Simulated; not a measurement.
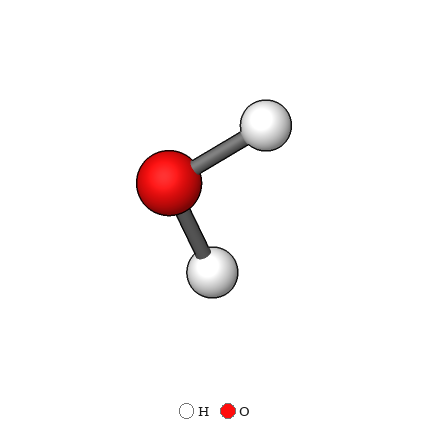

The geometry was computed by an optimisation with PBE0-D4/def2-TZVP. Properties computed with CCSD(T)/CBS estimate, frozen core: CCSD(T) correlation extrapolated from def2-TZVPP and def2-QZVPP.

**What is the T1 diagnostic?**

0.008.
